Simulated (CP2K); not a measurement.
Consider 1,4-dioxane at its PBE geometry (Å).

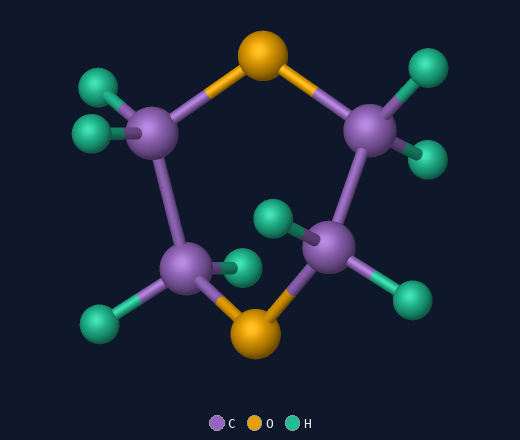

The molecule (carbon purple, oxygen orange, hydrogen teal).

```xyz
14

C     1.2656    0.5351   -0.0129
C     0.9395   -0.8545    0.5125
O    -0.1762   -1.4577   -0.1815
C    -1.0998   -0.4674   -0.6811
C    -1.1072    0.7876    0.1770
O     0.1721    1.4595    0.1727
H     2.1270    0.9513    0.5296
H     1.5309    0.4828   -1.0844
H     1.7990   -1.5251    0.3700
H     0.7222   -0.8036    1.5946
H    -0.8450   -0.2101   -1.7253
H    -2.0952   -0.9348   -0.6799
H    -1.8435    1.5092   -0.2046
H    -1.3895    0.5275    1.2133
```

Method: CP2K XAS_TDP, all-electron GAPW, PBEh(45%), aug-cc-pVDZ, TDA, no relativity.

Q: Predict the bright core excitations at the C K edge.

Leading lines: C1 285.12 eV. The leading line of an atom is its first one with 35 % of the strongest within 2.5 eV of its lowest line over the strength cut. 

The first six lines of each atom computed with a strength over 0.0015:

```tsv
atom	energy (eV)	states	strength, one atom
C1 (bonded to C, O and 2 H), 4 alike	285.12	1	0.0248
	285.53	1	0.0209
	285.75	1	0.0213
	286.60	1	0.0021
	286.88	1	0.0047
	287.50	1	0.0083
```

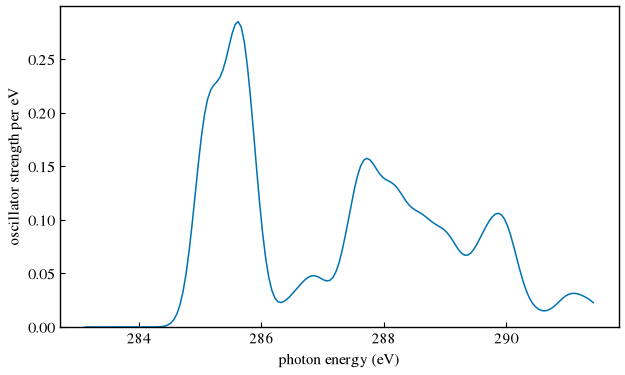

All atoms added, broadened by 0.5 eV.

Lines are vertical, at one geometry, with no vibrational structure. Without a correction of the core level, line positions, and the gaps between valence and Rydberg lines, follow the share of exact exchange. At this level such K lines come out 3 to 6 eV under measured ones. These values hold no scalar relativity, about 0.1 eV for C 1s. Rydberg lines, and the discretised continuum above threshold, depend on the basis and the box.

Cost of the run (CP2K, core-level spectrum, PBEh(45%), all-electron, C4H8O2, 14 atoms, basis aug-cc-pVDZ): 54 s of wall time on 4 threads of Arm Neoverse V1, shared host.

[Banner, clock and machine lines of the logs are left out without a mark of their own.]

[Logs are printed without paths, hosts, clocks, repeated set-up lines and the standing remarks that a program may print on its own settings, such as how far it seeks lower states.]

[Hosts, paths, dates, database ids (printed as entryN), source tags and the programs' standing remarks are cut or masked in the printed files.]
